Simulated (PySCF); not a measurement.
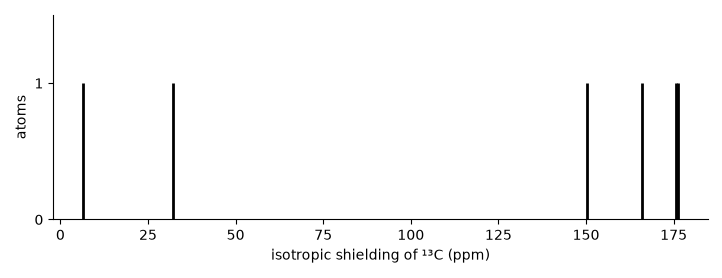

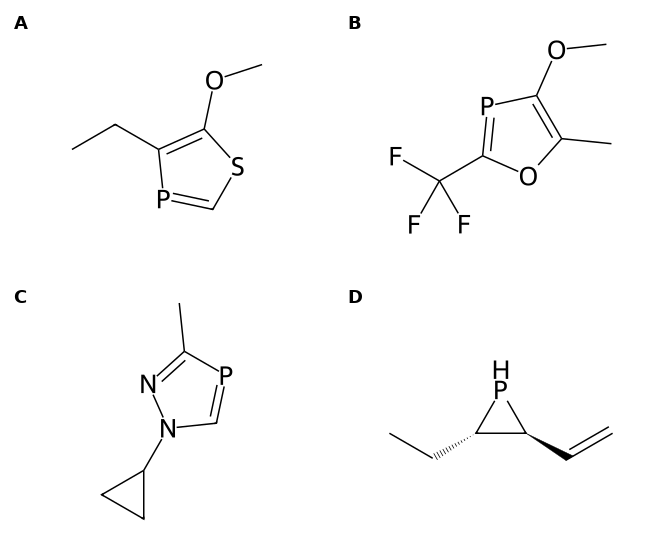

The sticks are computed shieldings of one of the molecules, for one fixed geometry (GFN2-xTB) with near-equal lines merged to their mean. Low shielding means a high chemical shift. Method: GIAO PBE0/pcSseg-1 NMR shielding, non-relativistic, gas phase (PySCF 2.14.0).

**Match the spectrum to a structure.**

C, `Cc1nn(C2CC2)cp1`. Its 6 C atoms give lines at 6.4, 32.2, 150.2, 166.1, 175.6, 176.2 ppm.

The geometry is semi-empirical. Around P such bond lengths and angles can be off by a tenth of an ångström or more and by several degrees, and values that hang on the shape move with them.

Timing: 4 timed runs behind this (PBE0/pcSseg-1 NMR shielding; inputs of 18 atoms) took 75 s to 2.8 min of wall time each, on one thread (processor not recorded).
